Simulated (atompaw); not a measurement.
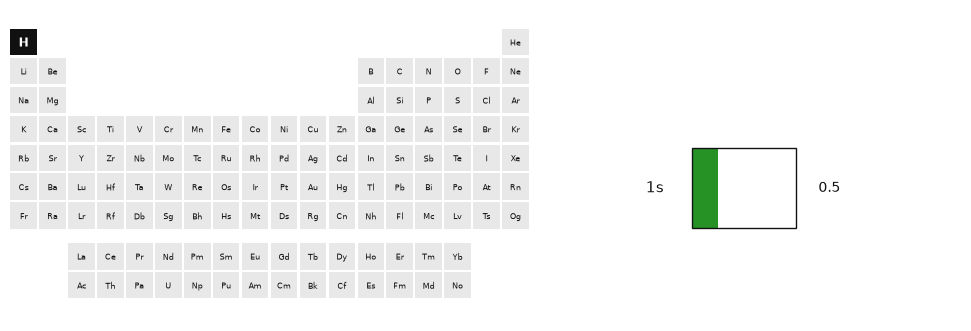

Figure 1. Left, the place of hydrogen in the periodic table; right, the valence shells of the reference configuration: a box for each of the 2l + 1 orbitals, shaded by the share of the shell that is filled, with the electron count at the right.

**Pseudopotential generation for H**

- system: hydrogen (H, Z = 1), core none, reference valence 1s0.5 (an ion of charge +0.5), valence charge 1.
- method: PAW (atompaw) potential, PBE, scalar-relativistic, made with atompaw 4.2.0.5

## Input
```
H 1
GGA-PBE scalarrelativistic loggrid 1500 logderivrange -3 5 201
1 0 0 0 0 0
1 0 0.5
0 0 0
v
1
1.35 1.25 1.20 1.00
y
4.45
n
y
0.2
y
0.9
n
custom polynom2 7 10 vanderbiltortho gaussian
bessel
1.35
1.30
1.35
1.35
```

The lines that ask for output files, and the closing END, are left off the end of the input.

Launched with:
```bash
atompaw < H.input > H.log
```

## Log
```
 Completed calculations for H (AE)

 Exchange-correlation type: GGA, Perdew-Burke-Ernzerhof

 Radial integration grid is logarithmic
 r0 =   6.3033849E-03 h =   6.3033849E-03   n =      1500 rmax =   8.0000000E+01

 Scalar relativistic calculation

 AEatom converged in  17 iterations
   nz     =   1.00
   delta  =       7.182946937886E-18

 All Electron Orbital energies:
  n  l      occupancy      energy
  1  0      5.0000000E-01 -9.3202641E-01

 Total energy
   Total                    :       -0.56789381290237

 ---
 Completed calculations for H (SC)

 Exchange-correlation type: GGA, Perdew-Burke-Ernzerhof

 Radial integration grid is logarithmic
 r0 =   6.3033849E-03 h =   6.3033849E-03   n =      1500 rmax =   8.0000000E+01

 Scalar relativistic calculation

 SCatom converged in   1 iterations
   nz     =   1.00
   delta  =       5.294464717617E-20

 Valence Electron Orbital energies:
  n  l      occupancy      energy
   1  0      5.0000000E-01 -9.3202641E-01

 Total energy
   Total                    :       -0.56789381290237
   Valence                  :       -0.56789381290237

 PAW parameters:
       lmax =            1
         rc =    1.3487155225380127
        irc =          853
   rc_shape =    1.2500015102881010
    rc_vloc =    1.1957738572326919
    rc_core =   0.99495033429180457
   Vloc: truncated form - Vps(r)=A.sin(qr)/r for r<rc
   Projector type: improved polynomial pseudization + Vanderbilt ortho.
   Gaussian compensation charge shape with gausstol =   1.0000E-04

 Number of basis functions     4
 No.   n  nodes  l      Energy         Cp coeff         Occ
  1    1    0    0   -0.9320264E+00  0.1220810E+02  0.5000000E+00
  2  999    1    0    0.4450000E+01  0.5151628E+01  0.0000000E+00
  3  999    0    1    0.2000000E+00 -0.1783310E+05  0.0000000E+00
  4  999    1    1    0.9000000E+00 -0.1389822E+05  0.0000000E+00

 Eigenvalues of overlap operator (in the basis of projectors):
    1        1.56082331E+00
    2        2.11381451E+00
    3        1.39251938E+01
    4        6.55057787E+03

 Orbital leakage outside PAW augmentation regions
   orb  is_core?  %out_of_sphere
   1 0    F          45.64

 Summary of PAW energies
   Total valence energy     :     -0.56789767905850
   Smooth energy            :      1.48095060997101
   One center               :     -2.04884828902952
   Smooth kinetic           :      0.42971276376822
   Vloc energy              :      0.10270091699502
   Smooth exch-corr         :     -0.20102714764861
   One-center xc            :     -0.03369385436867
```

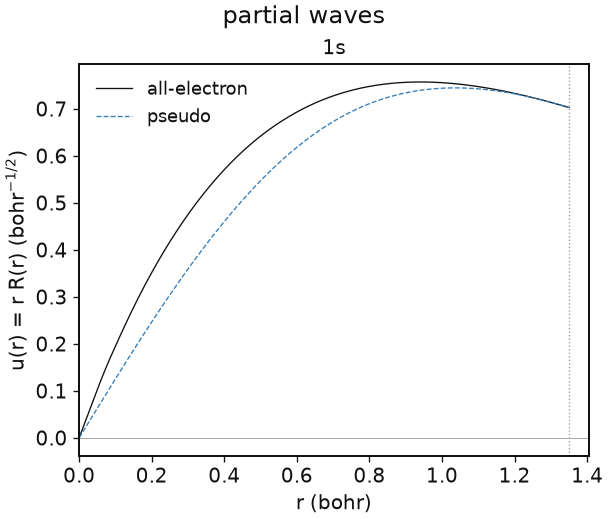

Figure 2. Pseudo-waves (dashed) against the all-electron radial functions (solid). Dotted lines mark the matching radii. Pseudo-waves: 1s has no node.

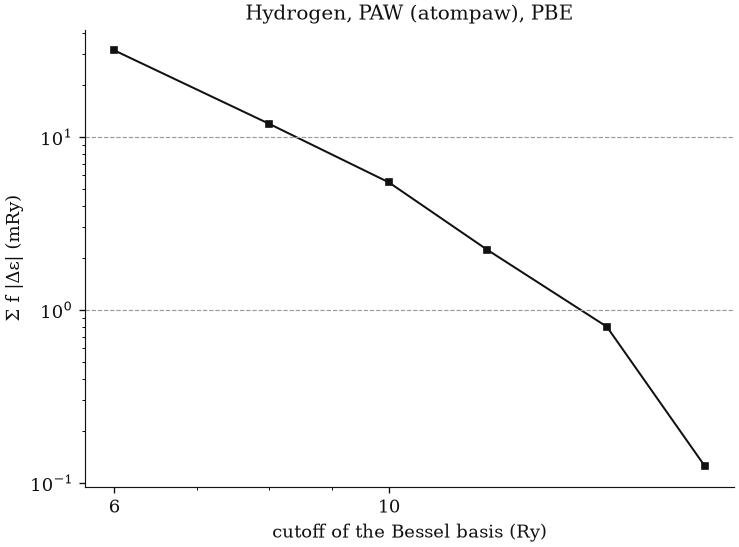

Figure 3. The pseudo-atom Hamiltonian at the reference potential is diagonalised in spherical Bessel functions (20 bohr box) up to the cutoff. Curve: occupation-weighted sum of the valence levels' distances from their values at 400 Ry.

- Error at 15 Ry: about 0.8 mRy.
- Cutoffs for 10 and 1 mRy in the occupation-weighted sum of levels: 10 Ry and 15 Ry, on the ladder of cutoffs that was run.

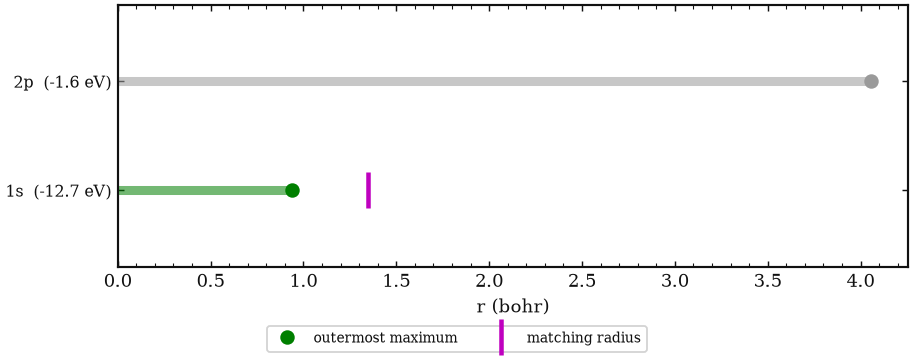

Figure 4. Outer shells of the all-electron reference atom: each bar runs from the outermost node (or the nucleus) to the outermost maximum of u(r); the tick is the radius chosen for the pseudo-wave. Shells without a tick have no pseudo-wave of their own. Levels, nodes and maxima are from ld1.x, scalar-relativistic.

- Radii against the shells: 1s: 1.35 bohr, outside the maximum.

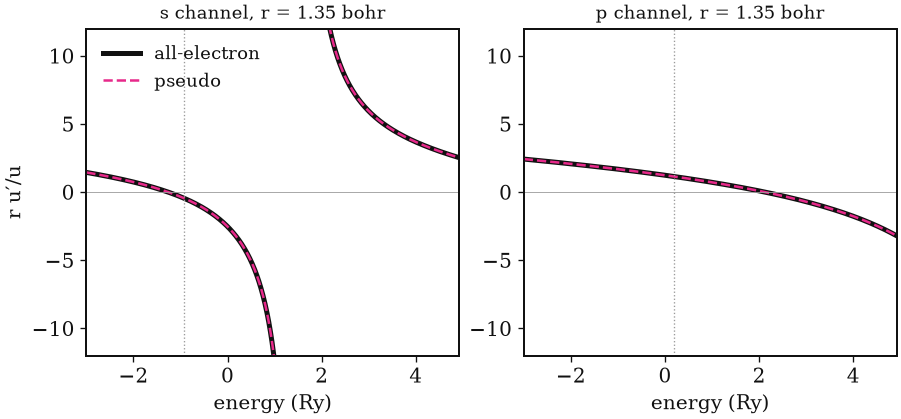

Figure 5. Logarithmic derivatives r u′/u at the test radius against energy, all-electron atom (solid) and pseudo-atom (dashed). Here u = r R(r). The dotted line marks the reference energy of the channel.

- Poles, where the radial function vanishes at the test radius: s: all-electron at 1.5 Ry, pseudo at 1.5 Ry; p: all-electron at no energy in the range, pseudo at no energy in the range.
- Zeros of the logarithmic derivative: s: all-electron -1.3 Ry, pseudo -1.3 Ry; p: all-electron 2.1 Ry, pseudo 2.1 Ry.
- Ghost states: the plot shows none: pseudo and all-electron curves have the same branches in all channels drawn. The separate test gives: no ghost state below the valence levels in the s, p, d, f channels.

## Results in brief

- outcome: generated
- cutoffs needed: 10 Ry and 15 Ry (the cutoffs, on a coarse ladder, from which the occupation-weighted sum of valence levels, in a spherical-Bessel basis at the reference potential, stays within 10 and 1 mRy of its value at 400 Ry); ghost states and empty shells don't enter this sum
- ghost test: no ghost state below the valence levels in the s, p, d, f channels (spherical-Bessel basis up to 400 Ry, 20 bohr box)
- lowest eigenvalue of the overlap operator S in a Bessel basis (separate test): 0.93 (s channel)
- overlap eigenvalues printed by atompaw (projector basis): 1.56, 2.11, 13.9, 6.55e+03
- share of each valence orbital outside the PAW sphere: 1s 46 %
- range over which the phases arctan(r u′/u) at the test radius agree within 0.05 rad (a looser test near the poles than one of phase shifts): s: over the whole range computed; p: over the whole range computed
- valence energy, all-electron and PAW: −0.5679 and −0.5679 Ry
- hardware: 1 CPU thread, shared host

The atompaw run behind this took 0.26 s (wall time) on one thread (processor not recorded).
